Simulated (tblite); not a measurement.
**IPEA1-xTB run of S2F2 (SMILES FSSF)**

Aim: the vertical ionisation energy of S2F2 at IPEA1-xTB, from 2 runs. 

The results are computed with tblite 0.8.0.

6 further runs of the same task are left out: 1 that didn't finish, 5 set aside as unsound or not needed.

## 1. The structure to begin with

The species is S2F2 (4 atoms), meant as a singlet with charge 0. As SMILES, `FSSF`. Geometry: relaxed at GFN2-xTB.

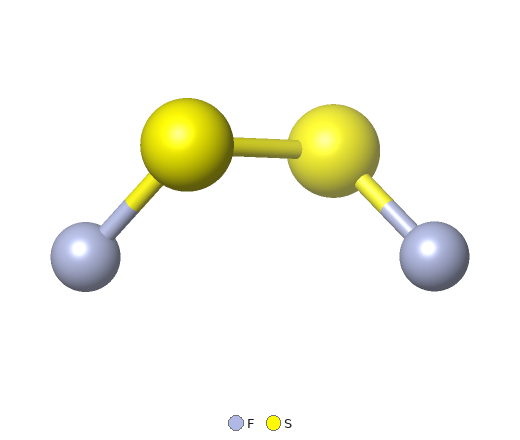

The structure, seen from a chosen angle (fluorine light blue, sulfur yellow).

## 2. A single-point energy at IPEA1-xTB

xtb_job.py reads:

```python
import json
import numpy as np
from ase import Atoms
from ase.units import Bohr
from tblite.ase import TBLite
from ase.units import kJ, mol as mol_
from ase.units import Debye

system = Atoms(["F", "S", "S", "F"], positions=Bohr * np.array([
    [-3.415378, -0.418933, -1.186483],
    [-0.867668, 1.522155, -1.178547],
    [1.994757, -0.573589, -0.411582],
    [2.288269, -0.529615, 2.776612],
]))
start = system.get_positions()

system.calc = TBLite(method="IPEA1-xTB")
print(f"Potential energy: {system.get_potential_energy() / (kJ / mol_):.6f} kJ/mol")
print(f"Dipole: {np.linalg.norm(system.get_dipole_moment()) / Debye:.4f} D")
for a, q in zip(system, system.get_charges()):
    print(f"{a.symbol}{a.index + 1} {q:+.4f}")
json.dump(dict(energy=system.get_potential_energy(), forces=system.get_forces().tolist(), dipole=system.get_dipole_moment().tolist(), charges=system.get_charges().tolist(),
               symbols=system.get_chemical_symbols(), start=start.tolist(), final=system.positions.tolist()), open("results.json", "w"))
```

Run with:

```bash
$ python xtb_job.py
```

What it wrote:

```text
------------------------------------------------------------
  cycle        total energy    energy error   density error
------------------------------------------------------------
      1     -18.15805519821  -1.8181753E+01   3.9850353E-01
      2     -18.26571786205  -1.0766266E-01   1.2111713E-01
      3     -18.26580850383  -9.0641786E-05   6.4332430E-02
      4     -18.26582138968  -1.2885849E-05   2.9021347E-03
      5     -18.26583410786  -1.2718175E-05   8.9608832E-04
      6     -18.26583485526  -7.4740672E-07   4.5360608E-04
      7     -18.26583514214  -2.8687790E-07   1.5203569E-04
      8     -18.26583518006  -3.7921126E-08   6.3200408E-08
------------------------------------------------------------

 total:                                   0.003 sec
Potential energy: -47956.943667 kJ/mol
Dipole: 3.0158 D
F1 -0.2251
S2 +0.2249
S3 +0.2251
F4 -0.2249
```

Wall time 0.16 s (1 thread of Arm Neoverse V1, shared host).

## 3. The doublet cation, same level

job.py reads:

```python
# IPEA1-xTB single point with ASE
import json
import numpy as np
from ase import Atoms
from ase.units import Bohr
from tblite.ase import TBLite
from ase.units import kcal, mol as mol_
from ase.units import Debye

molecule = Atoms(["F", "S", "S", "F"], positions=Bohr * np.array([
    [-3.415378, -0.418933, -1.186483],
    [-0.867668, 1.522155, -1.178547],
    [1.994757, -0.573589, -0.411582],
    [2.288269, -0.529615, 2.776612],
]))
start = molecule.get_positions()

molecule.calc = TBLite(method="IPEA1-xTB", charge=1, multiplicity=2)
print(f"Potential energy: {molecule.get_potential_energy() / (kcal / mol_):.6f} kcal/mol")
print(f"Dipole: {np.linalg.norm(molecule.get_dipole_moment()) / Debye:.4f} D")
print("Charges:", np.round(molecule.get_charges(), 4))
json.dump(dict(energy=molecule.get_potential_energy(), forces=molecule.get_forces().tolist(), dipole=molecule.get_dipole_moment().tolist(), charges=molecule.get_charges().tolist(),
               symbols=molecule.get_chemical_symbols(), start=start.tolist(), final=molecule.positions.tolist()), open("results.json", "w"))
```

Run with:

```bash
$ python job.py
```

What it wrote:

```text
------------------------------------------------------------
  cycle        total energy    energy error   density error
------------------------------------------------------------
      1     -17.32397570199  -1.7347673E+01   5.6362910E-01
      2     -17.54157897666  -2.1760327E-01   1.9527579E-01
      3     -17.63330519939  -9.1726223E-02   2.0849911E-01
      4     -17.58245727889   5.0847921E-02   2.3047172E-01
      5     -17.65484056653  -7.2383288E-02   1.0643795E-01
      6     -17.67421729440  -1.9376728E-02   4.4025148E-02
      7     -17.67844070018  -4.2234058E-03   1.3154296E-02
      8     -17.67862128067  -1.8058049E-04   9.1111652E-03
      9     -17.67878319006  -1.6190939E-04   1.0847994E-03
     10     -17.67878323086  -4.0803592E-08   1.0394864E-03
     11     -17.67878516428  -1.9334188E-06   1.3965940E-04
     12     -17.67878520988  -4.5594906E-08   3.6479233E-05
     13     -17.67878521209  -2.2147546E-09   1.5024597E-05
------------------------------------------------------------

 total:                                   0.003 sec
Potential energy: -11093.605207 kcal/mol
Dipole: 4.0505 D
Charges: [-0.026   0.5261  0.5259 -0.026 ]
```

Run time: 0.16 s. Hardware: 1 thread of Arm Neoverse V1, shared host.

## 4. Results

At IPEA1-xTB:

```
                                          quantity         value
                        singlet S2F2: total energy  -18.26584 Eh
                       singlet S2F2: dipole moment        3.02 D
            singlet S2F2: largest force on an atom    0.514 eV/Å
                      doublet cation: total energy  -17.67879 Eh
          doublet cation: largest force on an atom    2.852 eV/Å
vertical ionisation energy (to the doublet cation)     15.974 eV
```

**Reading.** Removing an electron at fixed nuclei costs 15.97 eV (368 kcal/mol). The largest force (singlet S2F2) is 0.51 eV/Å: the shape isn't a stationary point for this species at this level. xTB total energies overstate such differences by several eV unless an empirical shift is taken off; none is applied here.
